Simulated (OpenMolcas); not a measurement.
**doublet PH+, step by step**

Wanted: a series of 9 runs (ROHF/pcseg-0, CASSCF(5,5)/pcseg-0, CASPT2(5,5)/pcseg-0, CASPT2[IPEA 0](5,5)/pcseg-0, SC-NEVPT2(5,5)/pcseg-0, PC-NEVPT2(5,5)/pcseg-0, MC-PDFT[tPBE](5,5)/pcseg-0, MRCI(5,5)/pcseg-0, and more) of doublet PH+. 

The results are computed with OpenMolcas 26.06.

1 further run of the same task is left out (set aside as unsound or not needed).

## 1. The system as given

PH+ has 2 atoms, charge +1, and is taken as a doublet. SMILES of the parent species: `[PH]`. The shape is that of a PBE0-D4/def2-TZVP optimisation. That shape belongs to the parent species and isn't relaxed for this state.

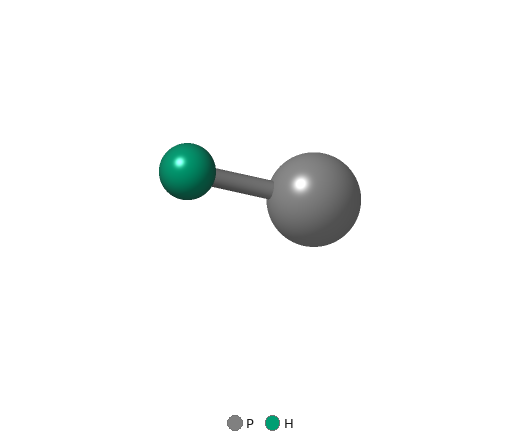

The structure, seen from a chosen angle (phosphorus grey, hydrogen teal).

## 2. A single-point energy at ROHF/pcseg-0 (run 1)

Contents of step1.inp:

```
&GATEWAY
 BASLIB
 $CurrDir
 COORD
 2
 angstrom
 P        0.000000       0.000000      -0.014610
 H        0.000000       0.000000       1.413680
 BASIS
 pcseg-0
 GROUP
 NoSym

&SEWARD

&SCF
 UHF
 CHARGE
 1
 SPIN
 2
 PRORBITALS
 1 1

&RASSCF
 FILEORB
 $Project.UnaOrb
 SPIN
 2
 NACTEL
 1 0 0
 INACTIVE
 7
 RAS2
 1
 OUTORBITALS
 Canonical
 ORBLISTING
 Nothing
```

The basis set pcseg-0 is read from a file made from the Basis Set Exchange's data (not shown).

On the command line:

```bash
$ export MOLCAS_MEM=1860
$ pymolcas step1.inp > step1.log
```

The log of the run:

```text
--- Start Module: gateway ---
[...]
--- Stop Module: gateway /rc=_RC_ALL_IS_WELL_ ---
[...]
      Basis functions           15
[...]
--- Start Module: scf ---
[...]
       Convergence after  20 Iterations
[...]
::    Total SCF energy                               -340.4782158758
[...]
      Total spin, S                                     0.5014199433
[...]
--- Stop Module: scf /rc=_RC_ALL_IS_WELL_ ---
[...]
--- Start Module: rasscf ---
[...]
      Number of active orbitals                  1
[...]
      Spin quantum number                      0.5
[...]
      Active orbitals                            1
[...]
      Number of CSFs                             1
[...]
      Number of root(s) required                 1
[...]
      Convergence after  5 iterations
[...]
      printout of CI-coefficients larger than  0.05 for root  1
      energy=    -340.477530
      conf/sym  1     Coeff  Weight
             1  u   1.00000 1.00000
      Natural orbitals and occupation numbers for root  1
      sym 1:   1.000000
      ************************************************************************************************************************
      *                                                    Final results                                                     *
[...]
::    RASSCF root number  1 Total energy:   -340.47752983
[...]
      Total electronic charge=   15.000000
      Total            charge=    1.000000
[...]
      Dipole Moment (debye):
      Origin of the operator (angstrom)=    0.0000    0.0000    0.0304
                   X= -1.1140E-13               Y= -4.5145E-13               Z=  1.6242E+00           Total=  1.6242E+00
      Center of Charge (angstrom)
[...]
--- Stop Module: rasscf /rc=_RC_ALL_IS_WELL_ ---
[...]
```

Wall time 7.5 s (1 thread of AMD EPYC, shared host); peak memory 0.37 GiB.

## 3. A single-point energy at CASSCF(5,5)/pcseg-0 (run 2)

Contents of step2.input:

```
* HP CASSCF

&GATEWAY
  BasLib
  $CurrDir
  Coord
  2
  angstrom
  P        0.000000       0.000000      -0.014610
  H        0.000000       0.000000       1.413680
  Basis
  pcseg-0
  Group
  NoSym

&SEWARD

&RASSCF
  FileOrb
  $CurrDir/step1.RasOrb
  Spin
  2
  Nactel
  5 0 0
  Inactive
  5
  Ras2
  5
  OrbListing
  Nothing
```

The basis set pcseg-0 is read from a file made from the Basis Set Exchange's data (not shown).

On the command line:

```bash
$ export MOLCAS_MEM=1860
$ pymolcas step2.input > step2.log
```

The log of the run:

```text
--- Start Module: gateway ---
[...]
--- Stop Module: gateway /rc=_RC_ALL_IS_WELL_ ---
--- Start Module: seward ---
[...]
      Basis functions           15
--- Stop Module: seward /rc=_RC_ALL_IS_WELL_ ---
[...]
--- Start Module: rasscf ---
[...]
      Number of active orbitals                  5
[...]
      Spin quantum number                      0.5
[...]
      Active orbitals                            5
[...]
      Number of CSFs                            75
[...]
      Number of root(s) required                 1
[...]
      Convergence after 10 iterations
[...]
      printout of CI-coefficients larger than  0.05 for root  1
      energy=    -340.512625
      conf/sym  11111     Coeff  Weight
             1  22u00  -0.98187 0.96407
            30  20u20  -0.10628 0.01130
            33  20u02  -0.06559 0.00430
            34  udu20  -0.06983 0.00488
            37  udu02   0.07536 0.00568
            41  02u02  -0.07464 0.00557
      Natural orbitals and occupation numbers for root  1
      sym 1:   1.971694   1.957560   1.000000   0.037251   0.033495
      ************************************************************************************************************************
      *                                                    Final results                                                     *
[...]
::    RASSCF root number  1 Total energy:   -340.51262498
[...]
      Total electronic charge=   15.000000
      Total            charge=    1.000000
[...]
      Dipole Moment (debye):
      Origin of the operator (angstrom)=    0.0000    0.0000    0.0304
                   X= -7.9191E-14               Y= -4.7924E-13               Z=  1.4309E+00           Total=  1.4309E+00
      Center of Charge (angstrom)
[...]
--- Stop Module: rasscf /rc=_RC_ALL_IS_WELL_ ---
[...]
```

Wall time 5.4 s (1 thread of AMD EPYC, shared host); peak memory 0.37 GiB.

Runs 3 to 8 aren't shown in full; the table further down has their settings and results.

## 4. The energy at MRACPF(5,5)/pcseg-0 (run 9)

Contents of step9.inp:

```
* HP MR-ACPF
>>> EXPORT MOLCAS_PRINT=2
&GATEWAY
BASLIB
$CurrDir
COORD
2
angstrom
P        0.000000       0.000000      -0.014610
H        0.000000       0.000000       1.413680
BASIS
pcseg-0
GROUP
NoSym
&SEWARD
&RASSCF
FILEORB
$CurrDir/step2.RasOrb
SPIN
2
NACTEL
5 0 0
INACTIVE
5
RAS2
5
ORBLISTING
Nothing
&MOTRA
LUMORB
FROZEN
5
&GUGA
ELECTRONS
5
SPIN
2
INACTIVE
0
ACTIVE
5
CIALL
1
&MRCI
ACPF
```

The basis set pcseg-0 is read from a file made from the Basis Set Exchange's data (not shown).

On the command line:

```bash
$ export MOLCAS_MEM=1860
$ pymolcas step9.inp > step9.log
```

The log of the run:

```text
--- Start Module: gateway ---
[...]
--- Stop Module: gateway /rc=_RC_ALL_IS_WELL_ ---
[...]
      Basis functions           15
[...]
      Number of active orbitals                  5
[...]
      Spin quantum number                      0.5
[...]
      Active orbitals                            5
[...]
      Number of CSFs                            75
[...]
      Number of root(s) required                 1
[...]
      Convergence after  4 iterations
[...]
      printout of CI-coefficients larger than  0.05 for root  1
      energy=    -340.512625
      conf/sym  11111     Coeff  Weight
             1  22u00  -0.98187 0.96407
            30  20u20  -0.10628 0.01130
            33  20u02  -0.06559 0.00430
            34  udu20  -0.06983 0.00488
            37  udu02   0.07536 0.00568
            41  02u02  -0.07464 0.00557
      Natural orbitals and occupation numbers for root  1
      sym 1:   1.971694   1.957560   1.000000   0.037251   0.033495
      ************************************************************************************************************************
      *                                                    Final results                                                     *
[...]
::    RASSCF root number  1 Total energy:   -340.51262498
[...]
      Dipole Moment (debye):
      Origin of the operator (angstrom)=    0.0000    0.0000    0.0304
                   X= -2.4787E-14               Y= -6.3107E-13               Z=  1.4309E+00           Total=  1.4309E+00
      Center of Charge (angstrom)
[...]
      *** WARNING: Default frozen orbitals is overwritten by user input.
      *** Default values:   5
[...]
--- Start Module: guga ---
[...]
--- Stop Module: guga /rc=_RC_ALL_IS_WELL_ ---
--- Start Module: mrci ---
[...]
       USE THE DEFAULT ACPF G-VALUE GFAC=  0.40000000000000002
[...]
    MR ACPF CALCULATION.
[...]
            REFERENCE CI ENERGY:  -340.51262498
[...]
        ACPF CORRELATION ENERGY:    -0.01390189
                    ACPF ENERGY:  -340.52652687
[...]
      Total electronic charge=   15.000000
      Total            charge=    1.000000
[...]
  ACPF State   1     Total energy:   -340.52652687
[...]
--- Stop Module: mrci /rc=_RC_ALL_IS_WELL_ ---
[...]
```

Wall time 5.7 s (1 thread of AMD EPYC, shared host); peak memory 0.37 GiB.

## 5. Overview of the runs

```tsv
run	level	active rule	inactive	energy (Eh)	wall time
1	ROHF/pcseg-0	–	–	-340.477530	7.5 s
2	CASSCF(5,5)/pcseg-0	full valence	5	-340.512625	5.4 s
3	CASPT2(5,5)/pcseg-0	full valence	5	-340.523527	5.4 s
4	CASPT2[IPEA 0](5,5)/pcseg-0	full valence	5	-340.523911	5.4 s
5	SC-NEVPT2(5,5)/pcseg-0	full valence	5	-340.522512	5.4 s
6	PC-NEVPT2(5,5)/pcseg-0	full valence	5	-340.522615	5.4 s
7	MC-PDFT[tPBE](5,5)/pcseg-0	full valence	5	-340.920833	6 s
8	MRCI(5,5)/pcseg-0	full valence	5	-340.526465	5.7 s
9	MRACPF(5,5)/pcseg-0	full valence	5	-340.526527	5.7 s
```

## 6. What came out

| quantity | value |
| --- | --- |
| run 9, MRACPF(5,5)/pcseg-0: total energy | -340.52653 Eh |

What this shows: Below the ROHF energy at the same shape and in the same basis (pcseg-0): CASSCF(5,5) -35.1 mEh; CASPT2(5,5) -46.0 mEh; CASPT2[IPEA 0](5,5) -46.4 mEh; SC-NEVPT2(5,5) -45.0 mEh; PC-NEVPT2(5,5) -45.1 mEh; MRCI(5,5) -48.9 mEh. Active-space methods hold only the correlation inside their space unless a perturbation or CI step follows. All runs together took 52 s, the longest 7.5 s.
